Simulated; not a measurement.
**SbAs (honeycomb multilayer): converging the G0W0 gap**

How do accuracy and time trade against each other in G0W0 on SbAs (honeycomb multilayer)?

Program: an electronic-structure code. Level of theory: G0W0 on PBE, plane waves, PAW; PAW set soft_1. Results are calculated unless marked as measured.

## (1) The starting structure

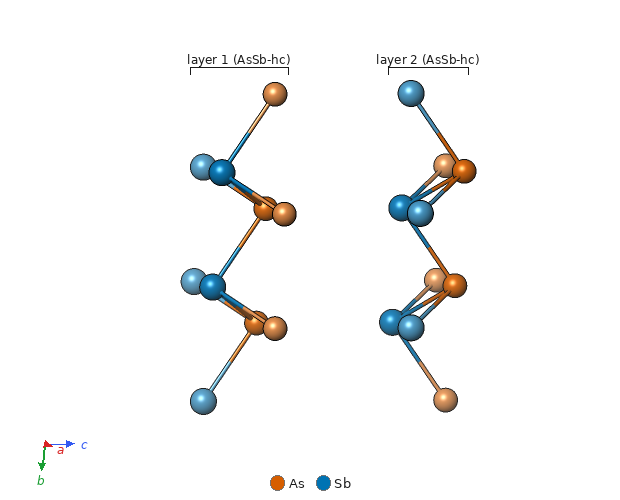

The starting structure, seen from the side, with the c axis across the page (arsenic orange, antimony blue). 1×2×1 cells are drawn. Some periodic images of atoms are drawn too.

The cell holds 4 atoms: 2 As and 2 Sb. Its edges and angles: a = 3.832 Å, b = 3.832 Å, c = 37.000 Å, α = 90.0°, β = 90.0°, γ = 120.0°. Regions: layer 1 (AsSb-hc), 2 atoms (1 As and 1 Sb); layer 2 (AsSb-hc), 2 atoms (1 As and 1 Sb). Vacuum lies along c.

Coordinates:

```cif
data_structure
_symmetry_space_group_name_H-M 'P 1'
_symmetry_Int_Tables_number 1
_cell_length_a 3.8319
_cell_length_b 3.8319
_cell_length_c 37.0000
_cell_angle_alpha 90.000
_cell_angle_beta 90.000
_cell_angle_gamma 120.000
_cell_volume 470.51
loop_
_atom_site_label
_atom_site_type_symbol
_atom_site_fract_x
_atom_site_fract_y
_atom_site_fract_z
_atom_site_occupancy
As1 As 0.33333 0.66667 0.44747 1
Sb2 Sb 0.66667 0.33333 0.40649 1
As3 As 0.66667 0.33333 0.59351 1
Sb4 Sb 0.33333 0.66667 0.55253 1
```

The structure was relaxed with PBE-D3(BJ). The runs that relaxed it are not among those shown. Spin-orbit coupling is left out unless a step names it. The Coulomb interaction is cut off across the vacuum.

## (2) 230 empty bands, screening to 36 eV

Now the one-shot GW correction: screening in the RPA, then the self-energy of the levels asked for. This step takes PAW set soft_1 files.

Input file input.yaml:

```yaml
crystal:
  lattice:
    - [3.8319398262, 0.0, 0.0]
    - [-1.9159699131, 3.3185572352, 0.0]
    - [0.0, 0.0, 37.0]
  atoms:
    - { symbol: As, position: [0.3333333333, 0.6666666667, 0.4474723202] }
    - { symbol: Sb, position: [0.6666666667, 0.3333333333, 0.4064877876] }
    - { symbol: As, position: [0.6666666667, 0.3333333333, 0.5935122124] }
    - { symbol: Sb, position: [0.3333333333, 0.6666666667, 0.5525328029] }
  periodic: [true, true, false]
kpoints:
  mp_grid: { grid: [6, 6, 1] }
hamiltonian:
  xc: pbe
  pseudopotentials: { kind: paw, paw: { folder: soft_1 } }
scf:
  occupations: { method: fixed }
gw:
  n_empty_bands: 230
  ecut_chi: 36
  qp_bands: [v2, c2]
  qp_kpoints: band_edges
  screening: { model: contour_deformation }
```

Started as:

```sh
$ dft run input.yaml --threads 4 --pin off --max-ram 17510MiB --backend cpu --events-out ev --progress --plain --runs-dir out
```

Numbers of over 12 decimals in the logs are rounded to 6 here.

Log:

```text
Engine: dft, aarch64-unknown-linux-gnu
Pseudopotentials: kind: paw
Pseudopotential: As, paw, valence charge 15, recommended cutoff 420 eV (normal), soft_1/As.paw
Pseudopotential: Sb, paw, valence charge 15, recommended cutoff 420 eV (normal), soft_1/Sb.paw
Functional definition: PBE
  parameter kappa = 0.804
  parameter beta = 0.066725
  exchange = pbe_x(kappa = kappa, mu = beta*pi^2/3)
  correlation = pbe_c(beta = beta)
Crystal: 4 atoms, lattice volume = 470.511 Å³
Basis set: ecut = 420 eV, 9147 PW (Γ)
Bands: 36, of which v1, the nominal top of the filled ones, is band 30 counted from 1 (29 counted from 0)
Symmetry: 6 space group operations
Space group: P3m1 (ITA 156), of the structure as read, at distance tolerance 7.8e-5 Å
k-points: 7 of 36 (time reversal used)
Non-local potential: As, projectors of the file, l = 0: 2, l = 1: 2, l = 2: 3, l = 3: 1
Non-local potential: Sb, projectors of the file, l = 0: 2, l = 1: 2, l = 2: 2, l = 3: 1
PAW form: soft (Blöchl's): semilocal exchange-correlation on the pseudo side does not see the compensation charge
PAW one-centre angular grid: As, 590 points (default); XC on 64 Gauss nodes
PAW one-centre angular grid: Sb, 590 points (default); XC on 64 Gauss nodes
Initial density: superposition of atomic densities (neutral atoms: chi_scale 0, normalization atom)
Initial wavefunctions: pseudopotential atomic-orbital guess
Functional: x = pbe(κ = 0.804, μ = 0.219515), c = pbe(β = 0.066725)
iter 1 solved again at ethr=2.59e-3 eV; its pass at ethr=3.10e-3 eV (dr2=1.56e0 eV) is discarded
SCF iter   1: F=—  HF=-22681.401407 eV  |F-HF|=—  |Δ(HF+E_count)|=         —  Δρ=1.25e-2  dr2=1.57e0  ethr=2.59e-3  ⟨swp⟩=1.6  Hψ=1284  notcnv=0  defer=24
preconditioner: auto → Resta (q_TF=auto, 1.936 Å⁻¹)  ε∞=1.9  [insulator: Δε(μ)=1.208 eV  Ē_g=8.120 eV  n_scr=52 (ndim 8)  ℏωp=7.7 eV  f_vac=0.701  ε∞_Penn≈1.9  vacuum switching on, ρ_ref=4.8e-3 e/Å³]
SCF iter   2: F=—  HF=-22681.515506 eV  |F-HF|=—  |Δ(HF+E_count)|=   1.14e-1  Δρ=8.54e-3  dr2=3.86e0  ethr=2.59e-3  ⟨swp⟩=4.4  Hψ=686  notcnv=0  defer=21  recentre
SCF iter   3: F=—  HF=-22681.260670 eV  |F-HF|=—  |Δ(HF+E_count)|=   2.55e-1  Δρ=7.79e-3  dr2=6.36e-1  ethr=2.59e-3  ⟨swp⟩=4.0  Hψ=425  notcnv=0  defer=28
SCF iter   4: F=—  HF=-22681.186464 eV  |F-HF|=—  |Δ(HF+E_count)|=   7.42e-2  Δρ=2.58e-3  dr2=2.88e-2  ethr=1.06e-3  ⟨swp⟩=2.7  Hψ=388  notcnv=0  defer=28
SCF iter   5: F=—  HF=-22681.185529 eV  |F-HF|=—  |Δ(HF+E_count)|=   9.35e-4  Δρ=3.23e-4  dr2=1.42e-3  ethr=4.80e-5  ⟨swp⟩=3.7  Hψ=369  notcnv=0  defer=28
SCF iter   6: F=—  HF=-22681.185495 eV  |F-HF|=—  |Δ(HF+E_count)|=   3.37e-5  Δρ=1.96e-4  dr2=1.78e-4  ethr=2.37e-6  ⟨swp⟩=3.0  Hψ=386  notcnv=0  defer=28
SCF iter   7: F=—  HF=-22681.185621 eV  |F-HF|=—  |Δ(HF+E_count)|=   1.26e-4  Δρ=5.64e-5  dr2=8.79e-5  ethr=2.97e-7  ⟨swp⟩=3.0  Hψ=396  notcnv=0  defer=28
SCF iter   8: F=—  HF=-22681.185631 eV  |F-HF|=—  |Δ(HF+E_count)|=   1.02e-5  Δρ=4.78e-5  dr2=1.11e-4  ethr=1.47e-7  ⟨swp⟩=2.6  Hψ=338  notcnv=0  defer=28
SCF iter   9: F=—  HF=-22681.185623 eV  |F-HF|=—  |Δ(HF+E_count)|=   8.22e-6  Δρ=2.00e-5  dr2=1.73e-5  ethr=1.47e-7  ⟨swp⟩=2.1  Hψ=278  notcnv=0  defer=28
SCF iter  10: F=—  HF=-22681.185622 eV  |F-HF|=—  |Δ(HF+E_count)|=   5.00e-7  Δρ=5.20e-6  dr2=1.07e-6  ethr=2.89e-8  ⟨swp⟩=2.6  Hψ=294  notcnv=0  defer=28
SCF iter  11: F=-22681.185622 eV  HF=-22681.185622 eV  |F-HF|=6.14e-9  |Δ(HF+E_count)|=   5.98e-8  Δρ=1.60e-6  dr2=2.75e-8  ethr=1.67e-10  ⟨swp⟩=14.6  Hψ=1560  notcnv=0
SCF 1 converged in 11 iterations: F = -22681.185622 eV  dr2 = 2.75e-8
  greatest PAW one-centre occupation: 0.999 electrons in one spin orbital (limit 2), on the As atom at site 2 (counted from 0), in its partial waves of l = 2
NSCF: frozen V_eff on 7 k-points
G₀W₀ screening: q 1/7
[... further progress lines ...]
SCF converged after 11 iterations
Free energy (F): -22681.185622 eV
Harris-Foulkes:  -22681.185622 eV  (|F-HF|=6.14e-9)
Internal energy: -22681.185622 eV  (E = F + TS)
E sigma→0 (E₀):  -22681.185622 eV
Fermi energy:    -4.972508 eV
--- Per-component energies (eV) ---
  E_band       = -1671.227659
  E_kinetic    = 517.394426
  E_local      = -161821.244237  (includes V_loc(G=0)·N_el)
  E_nonlocal   = -6.743923
  E_hartree    = 80451.757124
  E_xc         = -336.592783
  E_vxc        = -326.148226  (∫ρ·V_xc dr)
  E_paw        = -13113.701039  (= ΣΔE_a)
  E_vpaw       = -938.023304  (= ΣTr[D̂ρ^β])
  E_aug_tail   = 0.000264  (compensation charges beyond the density's cutoff)
  E_ewald      = 71627.944544
  E_smearing   = -0.000000  (= −TS)
  E_closure    = 0.000000  (closes the sum)
  Σ components = -22681.185622   (vs F -22681.185622, Δ=0.00e0)
--- Band table (eV; the first three rows and the last of 7) ---
  k-point 0: bands = [... 26 lower, -5.1840, -5.1627, -4.9725, -4.9725, -3.4258, -2.9184, -1.8656, -1.8656, ... 2 higher]
  k-point 1: bands = [... 26 lower, -6.1035, -5.7684, -5.5581, -5.0549, -3.1268, -2.7899, -1.5739 (-1.5739°), -1.3854 (-1.3854°), ... 2 higher]
  k-point 2: bands = [... 26 lower, -6.5628, -6.3536, -6.2528, -5.6005, -3.9214, -3.3261, -1.9003, -1.2487, ... 2 higher]
  k-point 6: bands = [... 26 lower, -7.5004, -7.1107, -6.9028, -6.5619, -3.7078, -3.1987, -1.6621, -1.5318, ... 2 higher]
  ° read free of the cell's end (the report's vacuum.weakly_bound_levels)
--- G₀W₀: contour deformation, 6 samples at zero and on the imaginary axis and 1 off it, 36 q-points, 230 empty bands' worth ---
  eigenvalues of the whole cell's RPA ε∞ on this k-mesh (on a slab, of 1 + 4πα/V) = 1.2291, 5.3778, 5.3778; static W/v taken at q = 0 is 0.365664
  gw.qp_kpoints: band_edges: 6 of 7 stored k-points solved, in 1 pass; an edge of the gap read off the rows below is read off those points alone
    valence top: of the k-points left out ik 5 came nearest to being solved in a further pass, in band 30 (counted from 1, as in the quasiparticle table): it holds the edge there only if its correction is more favourable than any solved in that band by at least 1.042 eV; those differ by 0.216 eV
    conduction bottom: of the k-points left out ik 5 came nearest to being solved in a further pass, in band 31 (counted from 1, as in the quasiparticle table): it holds the edge there only if its correction is more favourable than any solved in that band by at least 0.728 eV; those differ by 0.304 eV
    ik  band        ε_KS         Σx   Σc(E_QP)       V_xc       Z   E_QP_lin       E_QP  E_QP is
     0    29     -4.9725   -15.6637     1.2510   -14.4369  0.7349    -4.9482    -4.9482  root
     0    30     -4.9725   -15.6637     1.2510   -14.4369  0.7349    -4.9482    -4.9482  root
     0    31     -3.4258    -9.4110    -3.0657   -13.1632  0.7534    -2.7244    -2.7393  root
     0    32     -2.9184    -9.6439    -3.2683   -13.6602  0.7450    -2.1499    -2.1705  root
     1    29     -5.5581   -15.4726     1.4238   -14.0149  0.7288    -5.5920    -5.5919  root
     1    30     -5.0549   -14.0114     1.2846   -12.5697  0.7282    -5.2127    -5.2120  root
     1    31     -3.1268    -8.8138    -3.0687   -12.4969  0.7406    -2.4997    -2.5125  root
     1    32     -2.7899    -8.7585    -3.1795   -12.5695  0.7376    -2.1422    -2.1585  root
     2    29     -6.2528   -14.4456     1.7509   -12.4770  0.7126    -6.4732    -6.4705  root
     2    30     -5.6005   -14.5982     1.3594   -13.1345  0.7225    -5.7051    -5.7048  root
     2    31     -3.9214    -7.9297    -2.7805   -11.1387  0.7484    -3.4879    -3.4929  root
     2    32     -3.3261    -8.2917    -2.9286   -11.7176  0.7394    -2.8205    -2.8289  root
     3    29     -6.6623   -15.5068     1.9016   -13.4815  0.7149    -6.7866    -6.7859  root
     3    30     -6.3736   -14.3535     1.6690   -12.4931  0.7079    -6.5666    -6.5649  root
     3    31     -3.5214    -8.2835    -3.0188   -11.8013  0.7436    -3.0145    -3.0223  root
     3    32     -3.2024    -8.0926    -3.0340   -11.6053  0.7380    -2.7161    -2.7237  root
     4    29     -6.0007   -14.1390     1.6806   -12.2233  0.7013    -6.2349    -6.2358  root
     4    30     -5.1730   -14.6988     1.3367   -13.2618  0.7272    -5.2737    -5.2734  root
     4    31     -2.8812    -8.2119    -2.9923   -11.7165  0.7380    -2.3596    -2.3689  root
     4    32     -2.4083    -8.4854    -3.1789   -12.2461  0.7255    -1.8127    -1.8265  root
     6    29     -6.9028   -14.9522     2.0085   -12.7367  0.6935    -7.1107    -7.1099  root
     6    30     -6.5619   -14.9830     1.8249   -12.9947  0.7075    -6.7262    -6.7253  root
     6    31     -3.7078    -7.1413    -2.8858   -10.4093  0.7425    -3.3215    -3.3257  root
     6    32     -3.1987    -7.5360    -3.0306   -11.0259  0.7338    -2.7318    -2.7394  root
```

It took 3.4 min on 4 threads of Arm Neoverse N1, shared host; peak memory 2.7 GiB; 13 min of CPU time.

This step gave:

| Property | Result |
| --- | --- |
| bands summed | 260 |
| plane waves in the screening matrix | 211 |
| q-points in the mesh | 36 |
| G0W0 gap on the mesh | 1.455 eV |
| k of the valence top | 0, 0, 0 |
| k of the conduction bottom | 0, 0.3333, 0 |
| starting gap on the mesh | 1.051 eV |
| Z at the valence top | 0.7349 |
| Z at the conduction bottom | 0.7484 |
| least direct G0W0 gap on the computed points | 2.209 eV |

The gap on the mesh goes from 1.05 eV to 1.46 eV, a correction of +0.40 eV. Between the two edge states, bare exchange in place of the xc potential would open the gap by 4.44 eV, and correlation takes back 4.03 eV.

## (3) 559 empty bands, screening to 65 eV

Bands and screening cutoff are moved together, since each hides the error of the other.

input.yaml: that of step 2 with these lines changed.

```diff
@@ -18,5 +18,6 @@
   occupations: { method: fixed }
+  convergence: { dr2_threshold: 1.0e-10 }
 gw:
-  n_empty_bands: 230
-  ecut_chi: 36
+  n_empty_bands: 559
+  ecut_chi: 65.0
   qp_bands: [v2, c2]
```

Log:

```text
[...]
Crystal: 4 atoms, lattice volume = 470.511 Å³
Basis set: ecut = 420 eV, 9147 PW (Γ)
Bands: 36, of which v1, the nominal top of the filled ones, is band 30 counted from 1 (29 counted from 0)
[... 1 set-up line as in the run before ...]
[...]
k-points: 7 of 36 (time reversal used)
[...]
SCF iter  15: F=-22681.185622 eV  HF=-22681.185622 eV  |F-HF|=2.11e-10  |Δ(HF+E_count)|=  6.91e-11  Δρ=3.43e-8  dr2=2.20e-11  ethr=1.00e-12  ⟨swp⟩=16.0  Hψ=1313  notcnv=0
SCF 1 converged in 15 iterations: F = -22681.185622 eV  dr2 = 2.20e-11
[...]
NSCF: frozen V_eff on 7 k-points
G₀W₀ screening: q 1/7
[... further progress lines ...]
SCF converged after 15 iterations
Free energy (F): -22681.185622 eV
[...]
Internal energy: -22681.185622 eV  (E = F + TS)
E sigma→0 (E₀):  -22681.185622 eV
Fermi energy:    -4.972510 eV
[...]
--- Band table (eV; the first three rows and the last of 7) ---
  k-point 0: bands = [... 26 lower, -5.1841, -5.1627, -4.9725, -4.9725, -3.4259, -2.9185, -1.8657, -1.8657, ... 2 higher]
  k-point 1: bands = [... 26 lower, -6.1036, -5.7685, -5.5581, -5.0550, -3.1269, -2.7900, -1.5740 (-1.5740°), -1.3855 (-1.3855°), ... 2 higher]
  k-point 2: bands = [... 26 lower, -6.5629, -6.3536, -6.2529, -5.6005, -3.9214, -3.3262, -1.9004, -1.2488, ... 2 higher]
  k-point 6: bands = [... 26 lower, -7.5006, -7.1107, -6.9029, -6.5619, -3.7079, -3.1988, -1.6622, -1.5318, ... 2 higher]
  ° read free of the cell's end (the report's vacuum.weakly_bound_levels)
[...]
0    29     -4.9725   -15.6636     0.9015   -14.4369  0.7301    -5.3005    -5.2977  root
     0    30     -4.9725   -15.6636     0.9015   -14.4369  0.7301    -5.3005    -5.2977  root
     0    31     -3.4259    -9.4110    -3.3005   -13.1632  0.7506    -2.9684    -2.9741  root
     0    32     -2.9185    -9.6439    -3.5200   -13.6602  0.7414    -2.4140    -2.4222  root
     1    29     -5.5581   -15.4726     1.0952   -14.0149  0.7247    -5.9247    -5.9205  root
     1    30     -5.0550   -14.0114     1.0057   -12.5697  0.7242    -5.4966    -5.4909  root
     1    31     -3.1269    -8.8138    -3.2978   -12.4969  0.7383    -2.7369    -2.7417  root
     1    32     -2.7900    -8.7585    -3.4098   -12.5695  0.7345    -2.3831    -2.3887  root
[...]
6    29     -6.9029   -14.9523     1.7399   -12.7367  0.6937    -7.3855    -7.3786  root
     6    30     -6.5619   -14.9830     1.5490   -12.9947  0.7047    -7.0083    -7.0012  root
     6    31     -3.7079    -7.1414    -3.0446   -10.4093  0.7411    -3.4832    -3.4845  root
     6    32     -3.1988    -7.5360    -3.2071   -11.0259  0.7322    -2.9132    -2.9159  root
```

Elapsed: 17 min, on 4 threads; peak memory 7.1 GiB; 67 min of CPU time.

This step gave:

- bands summed: 589
- plane waves in the screening matrix: 595
- q-points in the mesh: 36
- G0W0 gap on the mesh: 1.624 eV
- k of the valence top: 0, 0, 0
- k of the conduction bottom: 0, 0.3333, 0
- starting gap on the mesh: 1.051 eV
- Z at the valence top: 0.7301
- Z at the conduction bottom: 0.7465
- least direct G0W0 gap on the computed points: 2.319 eV

Against the run with 6×6×1 mesh, 230 empty bands, screening to 36 eV, PAW set soft_1 files, the gap moves by +0.17 eV.

## (4) The runs together

Times are wall times on 4 threads of Arm Neoverse N1, shared host, good to a factor of about two.

| mesh | files | frequency | bands summed | cutoff (eV) | start (eV) | G0W0 (eV) | time | host memory (GiB) |
| --- | --- | --- | --- | --- | --- | --- | --- | --- |
| 6×6×1 | PAW set soft_1 | contour deformation | 260 | 36 | 1.051 | 1.455 | 3.4 min | 2.7 |
| 6×6×1 | PAW set soft_1 | contour deformation | 589 | 65 | 1.051 | 1.624 | 17 min | 7.1 |

How the two edges are built up, in eV (the quasiparticle level is the starting level plus Σx plus Σc less Vxc):

| run | edge | start | Σx | Σc | Vxc | Z | QP |
| --- | --- | --- | --- | --- | --- | --- | --- |
| 260 bands | valence top | -4.97 | -15.66 | 1.25 | -14.44 | 0.73 | -4.95 |
| 260 bands | conduction bottom | -3.92 | -7.93 | -2.78 | -11.14 | 0.75 | -3.49 |
| 589 bands | valence top | -4.97 | -15.66 | 0.90 | -14.44 | 0.73 | -5.30 |
| 589 bands | conduction bottom | -3.92 | -7.93 | -2.96 | -11.14 | 0.75 | -3.67 |

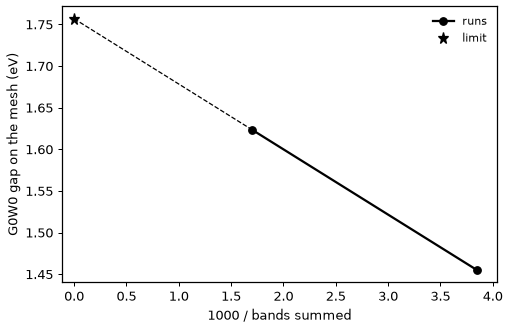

The gap against one over the number of bands; the dashed line carries the two highest rungs to the limit.

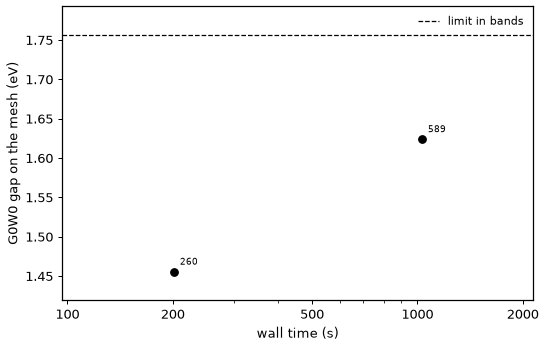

Result against wall time.

## (5) Results

| Property | Result |
| --- | --- |
| 260 bands, 36 eV | 1.455 eV |
| 589 bands, 65 eV | 1.624 eV |
| estimated limit in bands and cutoff | 1.76 eV |
| mesh and start | 6×6×1, PBE |

**Reading.** A line in one over the bands through the two rungs gives 1.76 eV, +0.13 eV from the top rung; with two points alone it is an unchecked estimate. The rungs stand 0.30 eV (260 bands) and 0.13 eV (589 bands) from it. From 260 to 589 bands the gap moves by +0.17 eV while the time grows 5.1-fold. Σc changes by −0.35 eV at the valence top and −0.18 eV at the conduction bottom, so both edges matter. The mesh in the plane is coarse for a sheet; gap and any exciton binding can still move on denser ones. The many-body steps are scalar-relativistic: spin-orbit coupling is not in them.

[Paths, hosts, dates, memory and timing lines, banners, echoed tables and standing remarks are left out of the program output.]

[Logs are printed without paths, hosts, clocks, repeated set-up lines and the standing remarks that a program may print on its own settings, such as how far it seeks lower states.]

[Runs of the session that timed out or met a known fault of the program may be left out.]

[Cells called generated may have been cut or substituted from an entry of the Crystallography Open Database or the Materials Project.]

[Hosts, paths, dates, database ids (printed as entryN), source tags and the programs' standing remarks are cut or masked in the printed files.]
